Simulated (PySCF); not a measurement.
# CCl₃F: NMR shieldings

Wanted: NMR shieldings for CCl₃F (`FC(Cl)(Cl)Cl`).

Computed with PySCF 2.14.0 and routines of our own; the level stands in each step. Atoms count from 0.

## (1) The starting structure

5 atoms, charge 0, multiplicity 1; geometry from: GFN2-xTB.

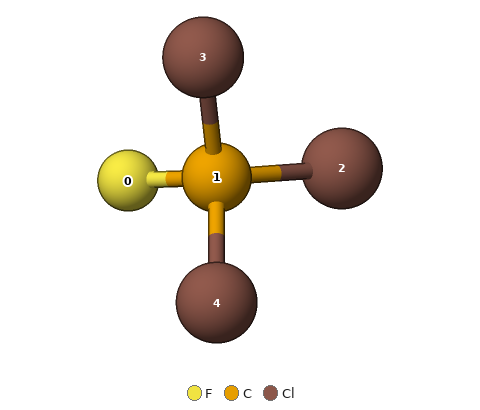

The starting geometry (fluorine yellow, carbon amber, chlorine brown).

## (2) NMR shieldings: PBE/pcSseg-1, spin–orbit

Job settings and geometry (Å):

```
{"job": {"xc": "PBE", "basis": {"default": "pcSseg-1"}, "rel": "so", "kind": "hnmr"}, "charge": 0, "multiplicity": 1}
F      0.060305    -0.141039     1.396058
C      0.004642    -0.006315     0.066724
Cl    -0.457934     1.660563    -0.312646
Cl     1.602752    -0.370613    -0.603874
Cl    -1.201142    -1.139743    -0.563447
```

Level: PBE/pcSseg-1 GIAO NMR shielding, X2C with spin-orbit coupling, screened-nuclear two-electron part, Gaussian nuclei, gas phase.

Run with:

```sh
OMP_NUM_THREADS=1 python heavy_run.py task.json out
```

The driver reads the jobs from task.json and runs them one after another.

Log:

```text
spin-free SCF
coarse grid: 7048 points
cycle   1  E = -1521.4992536840  dE =  6.859e-01  |g| = 7.409e-01  |ddm| = 2.224e+00
cycle   2  E = -1520.9679907011  dE =  5.313e-01  |g| = 1.840e+00  |ddm| = 1.571e+00
cycle   3  E = -1521.6089227637  dE = -6.409e-01  |g| = 1.010e-01  |ddm| = 1.145e+00
cycle   4  E = -1521.6096846491  dE = -7.619e-04  |g| = 6.953e-02  |ddm| = 1.458e-01
cycle   5  E = -1521.6106489965  dE = -9.643e-04  |g| = 2.786e-02  |ddm| = 7.434e-02
cycle   6  E = -1521.6107785727  dE = -1.296e-04  |g| = 1.636e-03  |ddm| = 2.109e-02
cycle   7  E = -1521.6107791352  dE = -5.625e-07  |g| = 4.174e-04  |ddm| = 1.760e-03
final grid: 58056 points
cycle   8  E = -1521.6533007311  dE = -3.137e-05  |g| = 9.388e-03  |ddm| = 1.639e-02
cycle   9  E = -1521.6532504358  dE =  5.030e-05  |g| = 1.831e-02  |ddm| = 1.579e-02
cycle  10  E = -1521.6533141795  dE = -6.374e-05  |g| = 2.210e-03  |ddm| = 1.209e-02
cycle  11  E = -1521.6533148572  dE = -6.777e-07  |g| = 7.701e-04  |ddm| = 2.340e-03
cycle  12  E = -1521.6533149803  dE = -1.231e-07  |g| = 9.014e-05  |ddm| = 6.833e-04
cycle  13  E = -1521.6533149819  dE = -1.592e-09  |g| = 1.064e-05  |ddm| = 9.870e-05
converged SCF energy = -1521.6533149819
two-component SCF
cycle   1  E = -1521.6517649493  dE = -1.522e+03  |FDS-SDF| = 2.688e-01
cycle   2  E = -1521.6536950876  dE = -1.930e-03  |FDS-SDF| = 1.677e-04
cycle   3  E = -1521.6536950702  dE =  1.737e-08  |FDS-SDF| = 3.055e-04
cycle   4  E = -1521.6536950912  dE = -2.101e-08  |FDS-SDF| = 5.058e-05
converged, E = -1521.6536950912

Field gradients (au) and densities at the nuclei (bohr^-3)
atom        Vxx        Vyy        Vzz        centre      nuclear mean
  0 F     -1.5284    -1.5295     3.0579        407.256        407.255
  1 C     -0.0456    -0.0458     0.0913        114.412        114.412
  2 Cl    -2.1112    -2.1857     4.2969       2817.217       2817.166
  3 Cl    -2.1112    -2.1855     4.2967       2817.217       2817.165
  4 Cl    -2.1114    -2.1848     4.2961       2817.217       2817.165

Core orbital energies (eV)
atom   shell        mean    spread
  2 Cl 1s        -2749.895   0.000
  2 Cl 2s         -252.476   0.000
  2 Cl 3s          -21.515   0.000
  2 Cl 2p1/2      -192.658   0.000
  2 Cl 2p3/2      -190.992   0.225
  3 Cl 1s        -2749.894   0.000
  3 Cl 2s         -252.475   0.000
  3 Cl 3s          -21.514   0.000
  3 Cl 2p1/2      -192.657   0.000
  3 Cl 2p3/2      -190.990   0.225
  4 Cl 1s        -2749.894   0.000
  4 Cl 2s         -252.475   0.000
  4 Cl 3s          -21.515   0.000
  4 Cl 2p1/2      -192.657   0.000
  4 Cl 2p3/2      -190.990   0.225

Shielding tensors (ppm)
atom      isotropic    diamagn.    paramagn.     s11        s22        s33       span
  0 F       138.03      471.27     -333.24     122.88     122.92     168.27      45.39
  1 C        47.37      238.53     -191.16      40.97      41.02      60.13      19.16
  2 Cl      321.86     1119.58     -797.71       7.99      63.66     893.95     885.96
  3 Cl      321.70     1119.58     -797.88       7.73      63.38     893.98     886.25
  4 Cl      321.86     1119.58     -797.72       8.17      63.52     893.89     885.72
```

It took 12 s on 1 thread of Arm Neoverse V1, shared host; peak memory 0.59 GiB.

From this job:

| quantity | value |
| --- | --- |
| energy from spin-orbit coupling | -0.0004 Eh |

## (3) NMR shieldings: PBE/pcSseg-1, spin-free

Job settings and geometry (Å):

```
{"job": {"xc": "PBE", "basis": {"default": "pcSseg-1"}, "rel": "sf", "kind": "hnmr"}, "charge": 0, "multiplicity": 1}
F      0.060305    -0.141039     1.396058
C      0.004642    -0.006315     0.066724
Cl    -0.457934     1.660563    -0.312646
Cl     1.602752    -0.370613    -0.603874
Cl    -1.201142    -1.139743    -0.563447
```

With the program's defaults for keys left out, this is: PBE/pcSseg-1 GIAO NMR shielding, spin-free X2C, Gaussian nuclei, gas phase.

Log:

```text
spin-free SCF
coarse grid: 7048 points
cycle   1  E = -1521.4992536840  dE =  6.859e-01  |g| = 7.409e-01  |ddm| = 2.224e+00
cycle   2  E = -1520.9679907011  dE =  5.313e-01  |g| = 1.840e+00  |ddm| = 1.571e+00
cycle   3  E = -1521.6089227637  dE = -6.409e-01  |g| = 1.010e-01  |ddm| = 1.145e+00
cycle   4  E = -1521.6096846491  dE = -7.619e-04  |g| = 6.953e-02  |ddm| = 1.458e-01
cycle   5  E = -1521.6106489965  dE = -9.643e-04  |g| = 2.786e-02  |ddm| = 7.434e-02
cycle   6  E = -1521.6107785727  dE = -1.296e-04  |g| = 1.636e-03  |ddm| = 2.109e-02
cycle   7  E = -1521.6107791352  dE = -5.625e-07  |g| = 4.174e-04  |ddm| = 1.760e-03
final grid: 58056 points
cycle   8  E = -1521.6533007311  dE = -3.137e-05  |g| = 9.388e-03  |ddm| = 1.639e-02
cycle   9  E = -1521.6532504358  dE =  5.030e-05  |g| = 1.831e-02  |ddm| = 1.579e-02
cycle  10  E = -1521.6533141795  dE = -6.374e-05  |g| = 2.210e-03  |ddm| = 1.209e-02
cycle  11  E = -1521.6533148572  dE = -6.777e-07  |g| = 7.701e-04  |ddm| = 2.340e-03
cycle  12  E = -1521.6533149803  dE = -1.231e-07  |g| = 9.014e-05  |ddm| = 6.833e-04
cycle  13  E = -1521.6533149819  dE = -1.592e-09  |g| = 1.064e-05  |ddm| = 9.870e-05
converged SCF energy = -1521.6533149819
check of the scalar solution
cycle   1  E = -1521.6533149819  dE = -1.522e+03  |FDS-SDF| = 1.064e-05
cycle   2  E = -1521.6533149819  dE =  5.457e-12  |FDS-SDF| = 1.247e-05
converged, E = -1521.6533149819

Field gradients (au) and densities at the nuclei (bohr^-3)
atom        Vxx        Vyy        Vzz        centre      nuclear mean
  0 F     -1.5284    -1.5296     3.0580        407.256        407.255
  1 C     -0.0456    -0.0457     0.0913        114.411        114.411
  2 Cl    -2.1115    -2.1861     4.2976       2817.233       2817.182
  3 Cl    -2.1115    -2.1859     4.2974       2817.233       2817.182
  4 Cl    -2.1117    -2.1852     4.2969       2817.233       2817.181

Core orbital energies (eV)
atom   shell        mean    spread
  2 Cl 1s        -2749.894   0.000
  2 Cl 2s         -252.476   0.000
  2 Cl 3s          -21.515   0.000
  2 Cl 2p         -191.546   0.367
  3 Cl 1s        -2749.893   0.000
  3 Cl 2s         -252.475   0.000
  3 Cl 3s          -21.514   0.000
  3 Cl 2p         -191.545   0.367
  4 Cl 1s        -2749.893   0.000
  4 Cl 2s         -252.475   0.000
  4 Cl 3s          -21.515   0.000
  4 Cl 2p         -191.545   0.367

Shielding tensors (ppm)
atom      isotropic    diamagn.    paramagn.     s11        s22        s33       span
  0 F       135.38      471.33     -335.95     118.55     118.58     169.01      50.46
  1 C        27.08      238.31     -211.24      25.08      25.14      31.02       5.94
  2 Cl      330.46     1137.18     -806.73       8.67      64.72     917.98     909.31
  3 Cl      330.29     1137.18     -806.90       8.41      64.45     918.01     909.60
  4 Cl      330.46     1137.19     -806.73       8.86      64.59     917.92     909.07
```

Wall time 5 s (1 thread of Arm Neoverse V1, shared host); peak memory 0.59 GiB.

## (4) NMR shieldings: PBE/pcSseg-1 in water, spin–orbit

Job settings and geometry (Å):

```
{"job": {"xc": "PBE", "basis": {"default": "pcSseg-1"}, "rel": "so", "solvent": "water", "kind": "hnmr"}, "charge": 0, "multiplicity": 1}
F      0.060305    -0.141039     1.396058
C      0.004642    -0.006315     0.066724
Cl    -0.457934     1.660563    -0.312646
Cl     1.602752    -0.370613    -0.603874
Cl    -1.201142    -1.139743    -0.563447
```

Method: PBE/pcSseg-1 GIAO NMR shielding, X2C with spin-orbit coupling, screened-nuclear two-electron part, Gaussian nuclei, IEF-PCM water.

Log:

```text
spin-free SCF
coarse grid: 7048 points
cycle   1  E = -1521.5008412656  dE =  6.845e-01  |g| = 7.352e-01  |ddm| = 2.221e+00
cycle   2  E = -1521.0074223081  dE =  4.934e-01  |g| = 1.781e+00  |ddm| = 1.524e+00
cycle   3  E = -1521.6107453606  dE = -6.033e-01  |g| = 8.445e-02  |ddm| = 1.074e+00
cycle   4  E = -1521.6114384376  dE = -6.931e-04  |g| = 4.916e-02  |ddm| = 1.164e-01
cycle   5  E = -1521.6119452021  dE = -5.068e-04  |g| = 1.926e-02  |ddm| = 5.130e-02
cycle   6  E = -1521.6120059431  dE = -6.074e-05  |g| = 1.391e-03  |ddm| = 1.434e-02
cycle   7  E = -1521.6120063464  dE = -4.033e-07  |g| = 3.189e-04  |ddm| = 1.283e-03
final grid: 58056 points
cycle   8  E = -1521.6545279564  dE = -3.169e-05  |g| = 9.278e-03  |ddm| = 1.642e-02
cycle   9  E = -1521.6544824064  dE =  4.555e-05  |g| = 1.754e-02  |ddm| = 1.524e-02
cycle  10  E = -1521.6545411673  dE = -5.876e-05  |g| = 2.125e-03  |ddm| = 1.134e-02
cycle  11  E = -1521.6545418117  dE = -6.444e-07  |g| = 5.293e-04  |ddm| = 1.974e-03
cycle  12  E = -1521.6545418680  dE = -5.631e-08  |g| = 9.829e-05  |ddm| = 4.810e-04
cycle  13  E = -1521.6545418698  dE = -1.847e-09  |g| = 1.085e-05  |ddm| = 9.660e-05
converged SCF energy = -1521.6545418698
two-component SCF
cycle   1  E = -1521.6529918687  dE = -1.522e+03  |FDS-SDF| = 2.688e-01
cycle   2  E = -1521.6549218823  dE = -1.930e-03  |FDS-SDF| = 1.606e-04
cycle   3  E = -1521.6549218692  dE =  1.313e-08  |FDS-SDF| = 2.705e-04
cycle   4  E = -1521.6549218854  dE = -1.626e-08  |FDS-SDF| = 4.967e-05
converged, E = -1521.6549218854

Field gradients (au) and densities at the nuclei (bohr^-3)
atom        Vxx        Vyy        Vzz        centre      nuclear mean
  0 F     -1.5259    -1.5268     3.0527        407.246        407.245
  1 C     -0.0475    -0.0478     0.0953        114.412        114.412
  2 Cl    -2.1094    -2.1838     4.2932       2817.222       2817.170
  3 Cl    -2.1097    -2.1836     4.2933       2817.222       2817.170
  4 Cl    -2.1097    -2.1830     4.2927       2817.222       2817.170

Core orbital energies (eV)
atom   shell        mean    spread
  2 Cl 1s        -2749.831   0.000
  2 Cl 2s         -252.410   0.000
  2 Cl 3s          -21.443   0.000
  2 Cl 2p1/2      -192.592   0.000
  2 Cl 2p3/2      -190.926   0.224
  3 Cl 1s        -2749.829   0.000
  3 Cl 2s         -252.408   0.000
  3 Cl 3s          -21.441   0.000
  3 Cl 2p1/2      -192.590   0.000
  3 Cl 2p3/2      -190.924   0.224
  4 Cl 1s        -2749.829   0.000
  4 Cl 2s         -252.408   0.000
  4 Cl 3s          -21.442   0.000
  4 Cl 2p1/2      -192.590   0.000
  4 Cl 2p3/2      -190.924   0.224

Shielding tensors (ppm)
atom      isotropic    diamagn.    paramagn.     s11        s22        s33       span
  0 F       141.54      471.42     -329.88     126.32     126.37     171.94      45.63
  1 C        47.42      238.70     -191.28      41.07      41.12      60.08      19.01
  2 Cl      323.28     1119.53     -796.25      10.13      63.80     895.92     885.78
  3 Cl      323.06     1119.53     -796.47       9.80      63.42     895.96     886.16
  4 Cl      323.24     1119.54     -796.30      10.24      63.60     895.87     885.63
```

Wall time 12 s (1 thread of Arm Neoverse V1, shared host); peak memory 0.63 GiB.

In short:

| quantity | value |
| --- | --- |
| energy from spin-orbit coupling | -0.0004 Eh |

[end of part 1 of 2]
